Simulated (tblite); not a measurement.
# C7H14Si: geometry relaxation

C7H14Si, computed with GFN2-xTB geometry optimisation, gas phase (tblite 0.8.0).

It belongs to a series of runs on one base structure; here: H on C replaced by allyl.

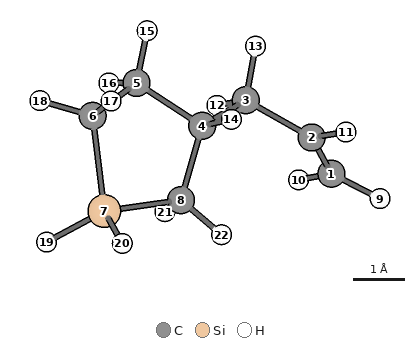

Fig. 1: The starting structure (ball-and-stick view, seen at a tilt; atoms are numbered from 1 in the order of the input). Bond lengths as drawn: C–C 1.34 to 1.56 Å, C–H 1.08 to 1.11 Å, C–Si 1.91 to 1.92 Å and H–Si 1.48 to 1.49 Å.

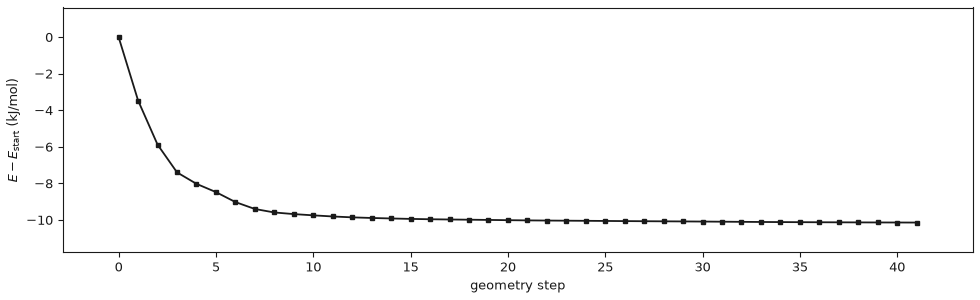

Fig. 2: Progress of the relaxation, step by step (steps are counted from 0).

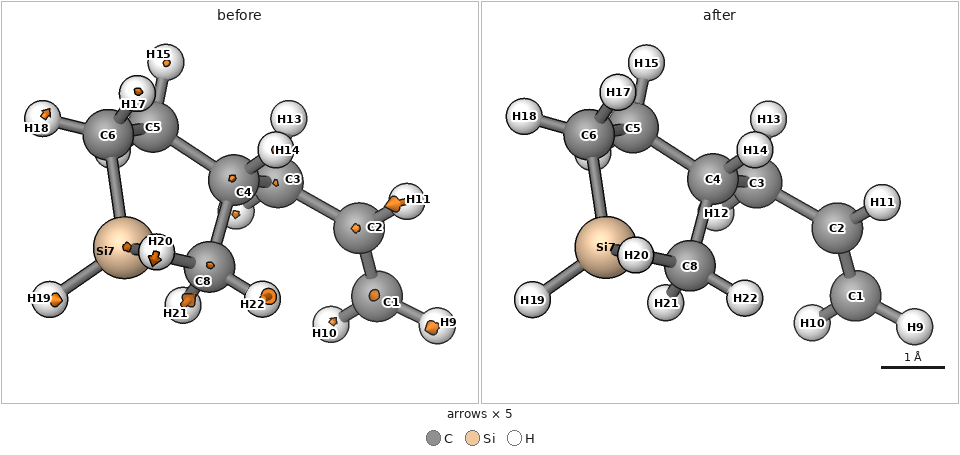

Fig. 3: Before (left) and after (right) the relaxation, at one scale (ball-and-stick view, seen at a tilt). The orange arrows give the displacements, magnified 5 times. The atom that moves furthest after the best rigid fit is H22 (0.11 Å). Largest moves by element: H 0.11 Å, C 0.04 Å, Si 0.03 Å. Distances before and after: C4–C5 1.559 → 1.530 Å, C1–C2 1.339 → 1.319 Å, Si7–H19 1.485 → 1.466 Å, Si7–C8 1.922 → 1.904 Å. Among the angles that change: H19–Si7–H20 115.3° → 110.3°, Si7–C8–H22 110.3° → 114.7°, H21–C8–H22 109.6° → 106.5°. After 41 geometry steps the energy has fallen by 10.1 kJ/mol. Largest force component: 0.78 eV/Å at the start, 0.01 eV/Å at the end. (Atoms are counted from 1 in the order of the input.)

These pictures come from the run below.

Input:
```
{"job": {"kind": "relax", "xc": "GFN2-xTB", "basis": "xTB"}, "charge": 0, "multiplicity": 1}
C      3.174400    -0.060900    -1.249200
C      2.285100    -0.812800    -0.587900
C      1.476100    -0.334600     0.584500
C     -0.042300    -0.415800     0.301400
C     -0.860600    -0.012300     1.565500
C     -2.355000     0.016200     1.164100
Si    -2.386100     0.729700    -0.612200
C     -0.493400     0.497400    -0.853800
H      3.741300    -0.471000    -2.075000
H      3.328800     0.982200    -0.986800
H      2.157700    -1.859000    -0.873200
H      1.733000     0.697400     0.842400
H      1.711300    -0.945000     1.464500
H     -0.293200    -1.465700     0.061900
H     -0.699600    -0.697400     2.390900
H     -0.548300     0.986000     1.912700
H     -2.754500    -0.996800     1.152500
H     -2.939100     0.617700     1.861400
H     -2.757400     2.167500    -0.622800
H     -3.179600    -0.133600    -1.510700
H     -0.022000     1.481700    -0.796300
H     -0.287000     0.048400    -1.832200
```

The first line tells a small driver script what to run in tblite; the rest is the geometry in Å.

Launch command:
```bash
OMP_NUM_THREADS=1 python <driver script> task.json out
```

Output:
```
step      E/eV     max force
  0    -648.16759    1.051
  1    -648.20351    0.903
  2    -648.22850    0.306
  3    -648.24422    0.187
  4    -648.25072    0.148
  5    -648.25540    0.161
  6    -648.26105    0.169
  7    -648.26497    0.113
  8    -648.26694    0.084
  9    -648.26786    0.077
 10    -648.26857    0.053
 11    -648.26921    0.060
 12    -648.26971    0.052
 13    -648.27006    0.053
 14    -648.27034    0.041
 15    -648.27059    0.045
 16    -648.27078    0.038
 17    -648.27092    0.028
 18    -648.27104    0.031
 19    -648.27117    0.032
 20    -648.27131    0.033
 21    -648.27143    0.023
 22    -648.27152    0.024
 23    -648.27160    0.018
 24    -648.27167    0.023
 25    -648.27175    0.022
 26    -648.27183    0.018
 27    -648.27190    0.019
 28    -648.27196    0.017
 29    -648.27202    0.015
 30    -648.27209    0.019
 31    -648.27217    0.020
 32    -648.27225    0.020
 33    -648.27233    0.020
 34    -648.27239    0.017
 35    -648.27244    0.016
 36    -648.27249    0.016
 37    -648.27253    0.014
 38    -648.27257    0.014
 39    -648.27260    0.016
 40    -648.27263    0.014
 41    -648.27266    0.010
```

Trajectory as extended XYZ (Å, eV, eV/Å), 5 of the 42 frames kept, from step=0 to step=41:
```
22
Properties=species:S:1:pos:R:3:forces:R:3 step=0 energy=-648.16759
C     3.1744   -0.0609   -1.2492   -0.7810  -0.4990   0.4960
C     2.2851   -0.8128   -0.5879    0.7610   0.4940  -0.2750
C     1.4761   -0.3346    0.5845   -0.2230   0.0140  -0.2520
C    -0.0423   -0.4158    0.3014   -0.0500   0.1280   0.5550
C    -0.8606   -0.0123    1.5655   -0.2390   0.1950  -0.6790
C    -2.3550    0.0162    1.1641    0.3600   0.2830  -0.1390
Si   -2.3861    0.7297   -0.6122    0.2280   0.0010   0.1790
C    -0.4934    0.4974   -0.8538   -0.5460  -0.1990  -0.0120
H     3.7413   -0.4710   -2.0750   -0.0690   0.2030   0.1530
H     3.3288    0.9822   -0.9868    0.0370  -0.3260  -0.1340
H     2.1577   -1.8590   -0.8732   -0.0780   0.3160   0.1200
H     1.7330    0.6974    0.8424    0.0350  -0.0330  -0.1660
H     1.7113   -0.9450    1.4645   -0.0690  -0.0790  -0.1220
H    -0.2932   -1.4657    0.0619    0.0260   0.3570   0.0030
H    -0.6996   -0.6974    2.3909    0.1030  -0.2130   0.0620
H    -0.5483    0.9860    1.9127   -0.0780  -0.2490  -0.2530
H    -2.7545   -0.9968    1.1525   -0.0110   0.0190   0.1740
H    -2.9391    0.6177    1.8614    0.0520  -0.2120   0.0660
H    -2.7574    2.1675   -0.6228   -0.0150  -0.3650  -0.0970
H    -3.1796   -0.1336   -1.5107    0.0520   0.2530   0.0810
H    -0.0220    1.4817   -0.7963    0.2220  -0.2810  -0.0450
H    -0.2870    0.0484   -1.8322    0.2830   0.1920   0.2830
22
Properties=species:S:1:pos:R:3:forces:R:3 step=10 energy=-648.26857
C     3.1511   -0.0628   -1.2408   -0.0340  -0.0270   0.0080
C     2.2784   -0.8008   -0.5804   -0.0040   0.0100   0.0340
C     1.4598   -0.3216    0.5747   -0.0270  -0.0030   0.0290
C    -0.0506   -0.4092    0.3110    0.0050   0.0060  -0.0430
C    -0.8653   -0.0136    1.5460    0.0100  -0.0230   0.0060
C    -2.3481    0.0179    1.1683    0.0010  -0.0090  -0.0200
Si   -2.3707    0.7243   -0.6014   -0.0170  -0.0040  -0.0230
C    -0.4970    0.4901   -0.8493    0.0240  -0.0080   0.0130
H     3.7283   -0.4569   -2.0591    0.0080  -0.0070  -0.0310
H     3.3306    0.9699   -0.9897   -0.0140   0.0050   0.0160
H     2.1260   -1.8379   -0.8521   -0.0240   0.0060  -0.0360
H     1.7336    0.7094    0.8151   -0.0440  -0.0270   0.0090
H     1.6872   -0.9494    1.4435    0.0240   0.0420   0.0110
H    -0.3005   -1.4468    0.0591    0.0130   0.0090   0.0010
H    -0.6849   -0.7117    2.3672    0.0300   0.0380   0.0220
H    -0.5518    0.9819    1.8708    0.0020  -0.0230   0.0080
H    -2.7514   -0.9964    1.1809    0.0130   0.0230   0.0090
H    -2.9224    0.5936    1.8931    0.0250  -0.0210  -0.0170
H    -2.7782    2.1315   -0.6512   -0.0060  -0.0060  -0.0120
H    -3.1876   -0.0852   -1.5122    0.0110   0.0270   0.0030
H     0.0247    1.4475   -0.7871   -0.0080  -0.0340   0.0020
H    -0.2217    0.0457   -1.8049    0.0120   0.0270   0.0120
22
Properties=species:S:1:pos:R:3:forces:R:3 step=20 energy=-648.27131
C     3.1422   -0.0650   -1.2395   -0.0060   0.0000  -0.0030
C     2.2714   -0.8020   -0.5769   -0.0040   0.0030   0.0030
C     1.4585   -0.3219    0.5803   -0.0230   0.0060   0.0110
C    -0.0483   -0.4160    0.3116   -0.0130   0.0050  -0.0070
C    -0.8607   -0.0166    1.5459   -0.0060   0.0000  -0.0120
C    -2.3424    0.0139    1.1659    0.0000   0.0040  -0.0090
Si   -2.3664    0.7223   -0.6042   -0.0010  -0.0040  -0.0070
C    -0.4915    0.4866   -0.8467   -0.0020   0.0040  -0.0020
H     3.7134   -0.4548   -2.0640    0.0030  -0.0080  -0.0320
H     3.3256    0.9647   -0.9809    0.0100   0.0210   0.0160
H     2.1044   -1.8329   -0.8621   -0.0100  -0.0140  -0.0010
H     1.7173    0.7134    0.8145    0.0190   0.0000  -0.0040
H     1.6937   -0.9364    1.4557    0.0060  -0.0010   0.0000
H    -0.2973   -1.4528    0.0574    0.0060  -0.0020   0.0110
H    -0.6738   -0.7048    2.3740   -0.0050   0.0110   0.0010
H    -0.5471    0.9813    1.8632   -0.0010  -0.0090   0.0040
H    -2.7458   -0.9996    1.1795    0.0020   0.0070   0.0080
H    -2.9150    0.5916    1.8894   -0.0040  -0.0160  -0.0010
H    -2.7796    2.1277   -0.6590    0.0090   0.0020   0.0040
H    -3.1865   -0.0754   -1.5208    0.0100  -0.0060   0.0000
H     0.0282    1.4436   -0.7767    0.0020  -0.0020   0.0090
H    -0.2108    0.0525   -1.8050    0.0060  -0.0030   0.0120
22
Properties=species:S:1:pos:R:3:forces:R:3 step=31 energy=-648.27217
C     3.1348   -0.0664   -1.2437    0.0090   0.0110  -0.0060
C     2.2641   -0.8017   -0.5790   -0.0010  -0.0010  -0.0140
C     1.4598   -0.3196    0.5838    0.0100  -0.0030   0.0000
C    -0.0466   -0.4155    0.3172   -0.0080  -0.0030   0.0090
C    -0.8629   -0.0137    1.5475   -0.0110   0.0010   0.0010
C    -2.3438    0.0113    1.1628    0.0020   0.0040  -0.0080
Si   -2.3626    0.7188   -0.6082    0.0050   0.0020   0.0030
C    -0.4867    0.4847   -0.8429   -0.0080   0.0130  -0.0010
H     3.6927   -0.4495   -2.0816   -0.0060  -0.0090   0.0080
H     3.3321    0.9580   -0.9717    0.0000   0.0050  -0.0060
H     2.0838   -1.8289   -0.8711   -0.0080  -0.0010  -0.0020
H     1.7231    0.7155    0.8126    0.0040   0.0090   0.0060
H     1.6989   -0.9312    1.4595    0.0070  -0.0150   0.0100
H    -0.2921   -1.4535    0.0661   -0.0080  -0.0110   0.0030
H    -0.6790   -0.6978    2.3795    0.0060   0.0060  -0.0010
H    -0.5514    0.9857    1.8620   -0.0090  -0.0060   0.0040
H    -2.7429   -1.0040    1.1768    0.0060   0.0050  -0.0020
H    -2.9214    0.5851    1.8856    0.0020  -0.0050  -0.0090
H    -2.7686    2.1274   -0.6592    0.0010  -0.0200  -0.0040
H    -3.1753   -0.0815   -1.5292    0.0050   0.0060   0.0050
H     0.0304    1.4422   -0.7656    0.0050   0.0160  -0.0040
H    -0.1967    0.0540   -1.7997   -0.0030  -0.0070   0.0060
22
Properties=species:S:1:pos:R:3:forces:R:3 step=41 energy=-648.27266
C     3.1297   -0.0658   -1.2491    0.0050   0.0000  -0.0010
C     2.2571   -0.7981   -0.5833    0.0000   0.0000  -0.0070
C     1.4627   -0.3199    0.5883    0.0100  -0.0010  -0.0020
C    -0.0448   -0.4119    0.3256    0.0030   0.0000  -0.0020
C    -0.8654   -0.0098    1.5526   -0.0030   0.0010   0.0000
C    -2.3442    0.0077    1.1595   -0.0050   0.0050  -0.0020
Si   -2.3571    0.7160   -0.6110   -0.0070   0.0020   0.0030
C    -0.4806    0.4872   -0.8374   -0.0050   0.0020  -0.0030
H     3.6787   -0.4524   -2.0913   -0.0030   0.0030   0.0010
H     3.3384    0.9558   -0.9748   -0.0020  -0.0040  -0.0020
H     2.0659   -1.8215   -0.8823    0.0000   0.0000   0.0020
H     1.7302    0.7137    0.8202   -0.0030   0.0010   0.0090
H     1.7074   -0.9373    1.4589   -0.0060  -0.0040   0.0030
H    -0.2936   -1.4497    0.0752    0.0030  -0.0030   0.0010
H    -0.6812   -0.6915    2.3863   -0.0010   0.0020   0.0020
H    -0.5612    0.9915    1.8673    0.0020   0.0000  -0.0010
H    -2.7394   -1.0090    1.1715    0.0090   0.0020  -0.0020
H    -2.9291    0.5792    1.8778   -0.0020   0.0000   0.0030
H    -2.7664    2.1228   -0.6643   -0.0030  -0.0070  -0.0020
H    -3.1656   -0.0853   -1.5345    0.0050   0.0020   0.0020
H     0.0358    1.4457   -0.7625    0.0010   0.0000   0.0030
H    -0.1875    0.0519   -1.7910    0.0020   0.0010  -0.0040
```

Summary:

| quantity | value |
| --- | --- |
| outcome | converged |
| total energy | −648.2727 eV |
| hardware | 1 CPU thread, shared host |
| peak memory | 0.18 GiB |

The GFN2-xTB geometry optimisation behind this (22 atoms in its input) took 0.34 s of wall time on one thread of Arm Neoverse V1. The machine was shared with other jobs.
